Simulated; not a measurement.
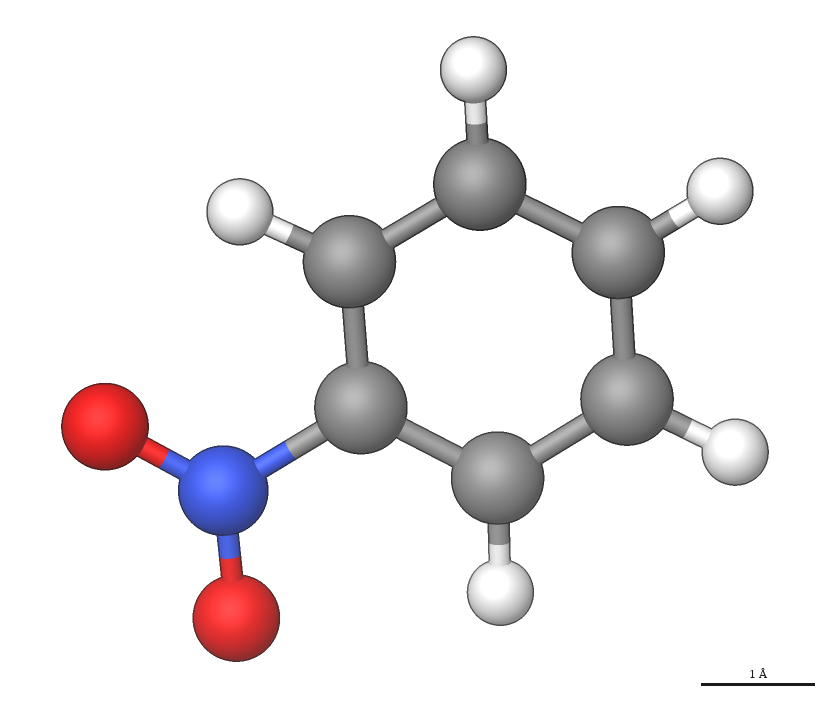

A ball-and-stick model of a molecule. Every bond is drawn as one stick, whatever its order. Colours: oxygen red, nitrogen blue, carbon grey, hydrogen white.

> Count the atoms of each element.

C6H5NO2, 14 atoms: 6 carbon, 5 hydrogen, 1 nitrogen and 2 oxygen.

> Give the symmetry (Schoenflies symbol).

C2v.

> How many sets of symmetry-equivalent atoms are there?

9: 2 O, 1 N, 1 C, 2 C, 2 C, 1 C, 2 H, 2 H, 1 H.

> Does it have rings?

Independent rings (smallest set): 1 of 6 members, 1 of them aromatic.

The parts below concern this one geometry. Atoms keep their numbers from picture to picture. The geometry was computed by an optimisation with PBE0-D4/def2-TZVP.

### Charges

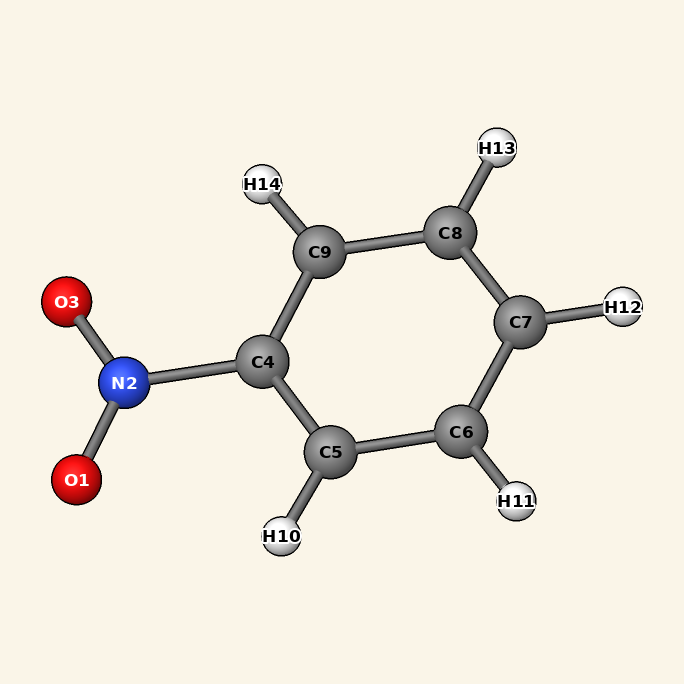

The questions are on Mulliken charges. Level of theory: RKS PBE-D4/def2-TZVPP.

List the Mulliken charges.

```csv
atom,value (e)
O1,−0.26
N2,0.38
O3,−0.26
C4,0.04
C5,−0.13
C6,−0.09
C7,−0.10
C8,−0.09
C9,−0.13
H10,0.14
H11,0.13
H12,0.12
H13,0.13
H14,0.14
```

### Dipole moment

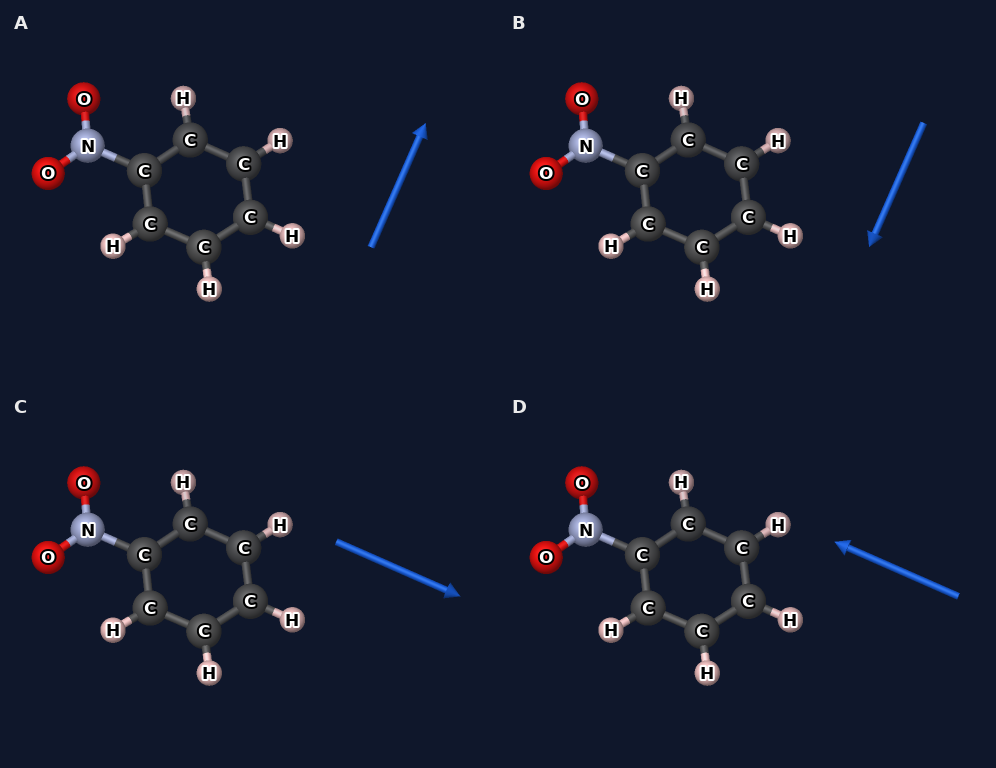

The same molecule four times, each with an arrow. Level of theory: RKS PBE0-D4/def2-TZVP.

> Which arrow points along the dipole moment, from the negative to the positive end?

C. The dipole moment is 4.55 D.

### Thermal motion

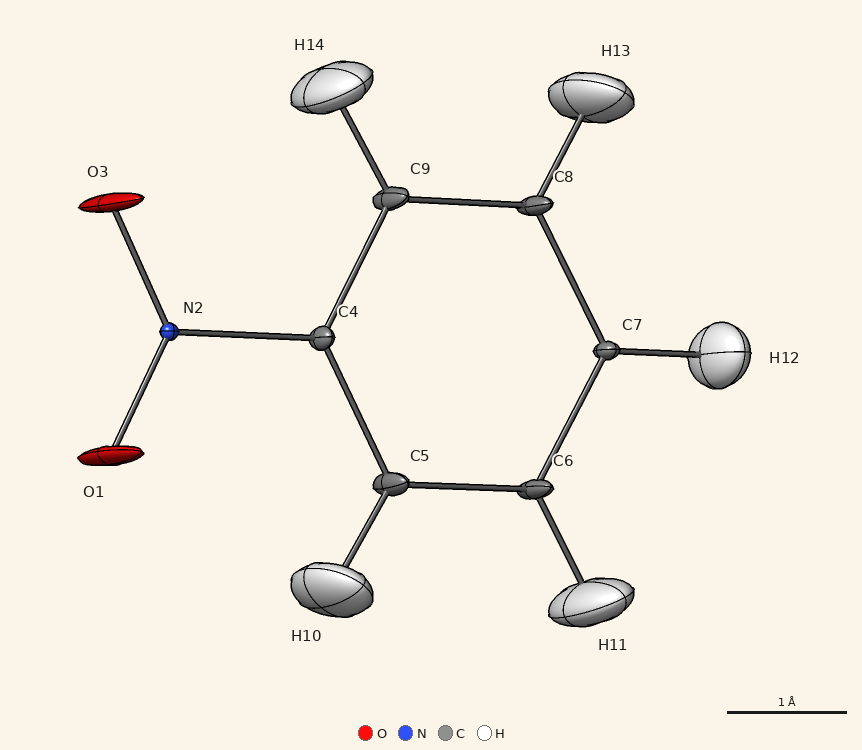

Displacement ellipsoids at the 50 % level, enlarged 1.5 times, from the internal vibrations of the free molecule (harmonic, no overall translation or rotation; no half-axis is drawn under 0.075 Å). Vibrations computed with RKS PBE0-D4/def2-TZVP. Temperature: 298 K.

> Which atom has the largest mean-square displacement?

H11, H13, with U_eq = 0.0291 Å².

> Does H11 move more along its bond or across it?

Across it: the root-mean-square amplitude is 0.079 Å along the bond and up to 0.256 Å across, since bending and torsion are softer than stretching.

Give the displacement parameters, one line for each set of equivalent atoms.

```json
{"atom": "O1, O3", "U_eq (Å²)": "0.0192", "rms amplitudes (Å)": "0.030, 0.055, 0.232"}
{"atom": "N2", "U_eq (Å²)": "0.0012", "rms amplitudes (Å)": "0.029, 0.035, 0.037"}
{"atom": "C4", "U_eq (Å²)": "0.0032", "rms amplitudes (Å)": "0.035, 0.044, 0.080"}
{"atom": "C5, C9", "U_eq (Å²)": "0.0062", "rms amplitudes (Å)": "0.037, 0.044, 0.123"}
{"atom": "C6, C8", "U_eq (Å²)": "0.0059", "rms amplitudes (Å)": "0.035, 0.042, 0.121"}
{"atom": "C7", "U_eq (Å²)": "0.0027", "rms amplitudes (Å)": "0.034, 0.042, 0.072"}
{"atom": "H10, H14", "U_eq (Å²)": "0.0267", "rms amplitudes (Å)": "0.079, 0.130, 0.239"}
{"atom": "H11, H13", "U_eq (Å²)": "0.0291", "rms amplitudes (Å)": "0.079, 0.124, 0.256"}
{"atom": "H12", "U_eq (Å²)": "0.0197", "rms amplitudes (Å)": "0.081, 0.121, 0.194"}
```

Mulliken values depend strongly on the basis set and can even reverse the polarity of a bond.

Wall times with 14 atoms in the input: PBE-D4/def2-TZVPP single point, 9 s; PBE0-D4/def2-TZVP relaxation, 23 s; PBE0-D4/def2-TZVP vibrational analysis, 3.4 min. They ran on one NVIDIA H100 GPU, with 2 threads of AMD EPYC 7R13. Launch command: `dft run in.yaml --threads 2 --pin off --events-out ev --progress --plain --max-ram 32768MiB --backend cuda --devices 0, --max-vram 18GiB`. Each time covers all that its run computed. The hosts and some GPUs were shared with other jobs. The program was a development build.
